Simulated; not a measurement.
# Ca on the Pd(111) surface

Ca atoms on one face of a Pd(111) slab of four planes, one for every nine atoms of the outermost plane. The atoms were relaxed with PBE. Deeper planes are drawn paler.

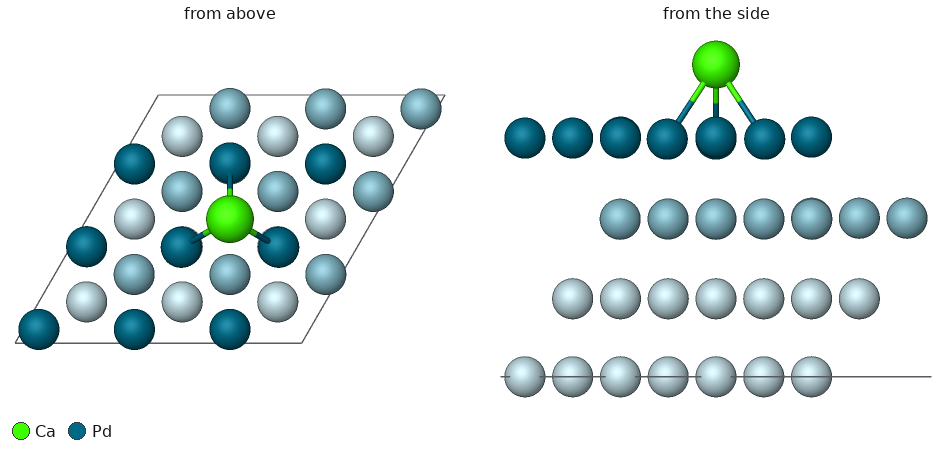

Each Ca sits in a hollow between three atoms, 2.12 Å above the outermost plane of Pd, with Ca–Pd distances of 2.69 Å. No atom of the second plane lies below it, which makes it the fcc hollow. Whether another site would be lower in energy isn't told by this run.

Cost of the run (relaxation of atoms, PBE, CaPd36, 37 atoms, k-mesh 4×4×1, cutoff 420 eV): 16 min of wall time on 4 threads of Arm Neoverse V1, shared host.
